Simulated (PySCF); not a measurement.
BSi3NH10O2: NMR shielding calculation

System: BSi3NH10O2.
Method: GIAO PBE0/pcSseg-1 NMR shielding, non-relativistic, gas phase (PySCF 2.14.0).

The geometry comes from this level: PBE0-D3(BJ)/def2-SVP. Figures and captions count atoms from 1; the log counts them from 0 in places.

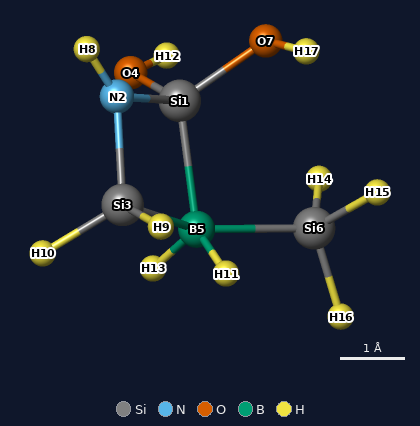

**Figure 1.** The structure (ball-and-stick view, seen at a tilt; atoms are numbered from 1 in the order of the input).

### Summary

```csv
quantity,value
outcome,converged
total energy,−1103.980845 hartree
HOMO,−8.05 eV
LUMO,−0.65 eV
dipole moment,2.03 D
"isotropic shielding, Si",390.4 to 428.3 ppm
"isotropic shielding, N",200.8 ppm
"isotropic shielding, O",250.2 to 266.8 ppm
"isotropic shielding, B",173.1 ppm
"isotropic shielding, H",25.7 to 31.6 ppm
hardware,"1 CPU thread, shared host"
wall time,22 s
peak memory,0.94 GiB
```

### The input
```
{"job": {"kind": "nmr", "xc": "PBE0", "basis": "pcSseg-1"}, "charge": 0, "multiplicity": 1}
Si     0.453989    -0.993207     0.359114
N      1.308395    -0.330970     1.692233
Si     1.163088     1.306406     1.107314
O      1.373772    -1.991432    -0.576100
B      0.150808     0.800368    -0.599665
Si    -1.625883     0.308934    -1.412737
O     -0.891044    -1.900331     0.723665
H      1.748045    -0.734984     2.511088
H      0.422085     2.196508     2.053237
H      2.428283     1.993041     0.718304
H     -0.413931     1.815175    -0.183919
H      0.881478    -2.608134    -1.126859
H      0.907552     1.022654    -1.519790
H     -1.565151    -0.987361    -2.159034
H     -2.711289     0.200236    -0.384789
H     -2.036529     1.368184    -2.384973
H     -1.602362    -1.465163     1.202857
```

The first line tells a small driver script what to run in PySCF; the rest is the geometry in Å.

Command:
```bash
OMP_NUM_THREADS=1 python <driver script> task.json out
```

### The program's output
```
coarse grid: 15392 points
cycle   1  E = -1103.7282745490  dE =  8.262e-01  |g| = 1.025e+00  |ddm| = 3.837e+00
cycle   2  E = -1103.5225962467  dE =  2.057e-01  |g| = 1.465e+00  |ddm| = 2.457e+00
cycle   3  E = -1103.9223499605  dE = -3.998e-01  |g| = 1.239e-01  |ddm| = 1.761e+00
cycle   4  E = -1103.9257207446  dE = -3.371e-03  |g| = 4.232e-02  |ddm| = 1.849e-01
cycle   5  E = -1103.9262395735  dE = -5.188e-04  |g| = 9.767e-03  |ddm| = 6.004e-02
cycle   6  E = -1103.9262566613  dE = -1.709e-05  |g| = 4.756e-03  |ddm| = 1.471e-02
cycle   7  E = -1103.9262617474  dE = -5.086e-06  |g| = 7.304e-04  |ddm| = 5.128e-03
final grid: 134120 points
cycle   8  E = -1103.9808293916  dE = -2.434e-05  |g| = 8.733e-03  |ddm| = 2.418e-02
cycle   9  E = -1103.9808099469  dE =  1.944e-05  |g| = 1.321e-02  |ddm| = 1.946e-02
cycle  10  E = -1103.9808449349  dE = -3.499e-05  |g| = 9.052e-04  |ddm| = 1.192e-02
cycle  11  E = -1103.9808451138  dE = -1.789e-07  |g| = 2.675e-04  |ddm| = 1.190e-03
cycle  12  E = -1103.9808451333  dE = -1.951e-08  |g| = 7.957e-05  |ddm| = 3.811e-04
cycle  13  E = -1103.9808451344  dE = -1.146e-09  |g| = 2.998e-05  |ddm| = 1.011e-04
cycle  14  E = -1103.9808451346  dE = -1.880e-10  |g| = 3.396e-06  |ddm| = 3.127e-05
```

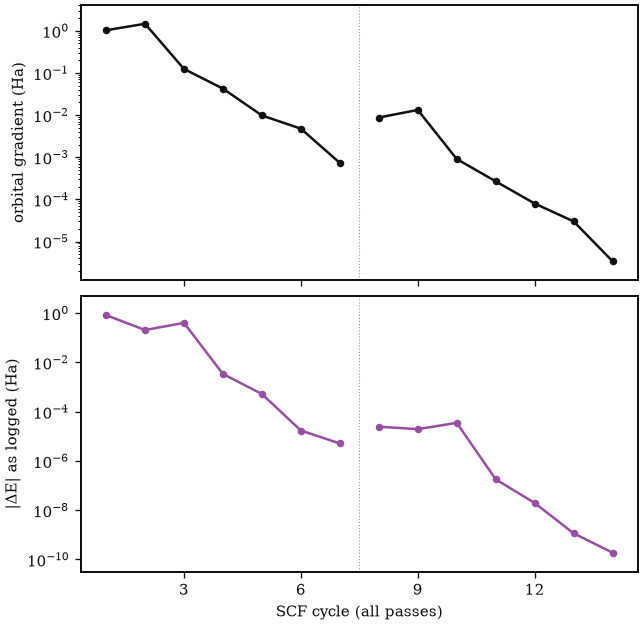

**Figure 2.** Convergence of the self-consistent field: orbital gradient and size of the energy change against the SCF cycle. The dotted line marks the change from a coarse to the final integration grid. The first 7 cycles use a coarse grid, the final grid takes over at cycle 8, and the field converges after 14 cycles in all.

```
converged SCF energy = -1103.9808451346

GIAO shielding tensors (ppm)
atom      isotropic    diamagn.    paramagn.     s11        s22        s33       span
  0 Si     404.433     880.591    -476.158    370.665    391.721    450.913     80.248
  1 N      200.839     328.330    -127.491    153.391    181.113    268.014    114.622
  2 Si     390.378     879.096    -488.717    359.840    393.547    417.748     57.909
  3 O      266.798     387.770    -120.972    234.383    259.720    306.290     71.907
  4 B      173.066     208.352     -35.285    154.870    170.084    194.245     39.375
  5 Si     428.310     879.747    -451.437    398.850    420.926    465.155     66.305
  6 O      250.194     392.714    -142.520    232.021    239.744    278.818     46.797
  7 H       29.812      30.513      -0.701     22.262     23.941     43.234     20.972
  8 H       26.134      29.029      -2.895     22.607     23.941     31.856      9.249
  9 H       25.711      28.083      -2.371     22.646     22.954     31.534      8.888
 10 H       30.303      32.458      -2.155     25.372     31.089     34.448      9.076
 11 H       28.861      31.120      -2.259     20.676     23.970     41.937     21.261
 12 H       31.623      32.369      -0.746     26.981     28.512     39.375     12.393
 13 H       27.218      29.418      -2.200     23.346     26.227     32.082      8.736
 14 H       27.648      30.075      -2.427     24.098     26.073     32.773      8.675
 15 H       27.106      28.691      -1.586     23.274     24.663     33.380     10.106
 16 H       29.514      33.531      -4.017     22.302     25.190     41.050     18.748
```

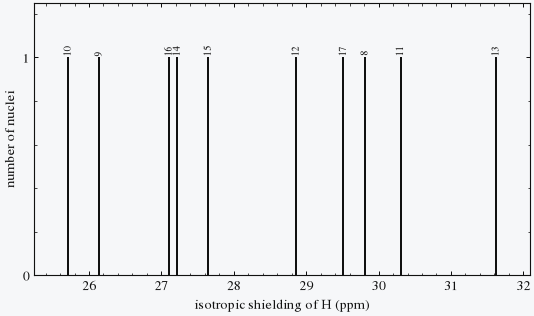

**Figure 3.** Isotropic shieldings of the hydrogen nuclei in this fixed geometry, labelled by atom number; shielding grows to the right, so chemical shift grows to the left. The least shielded is H10 (25.7 ppm), the most shielded H13 (31.6 ppm).

Hardware used: one thread of Intel Xeon 6975P-C. The machine was shared with other jobs.
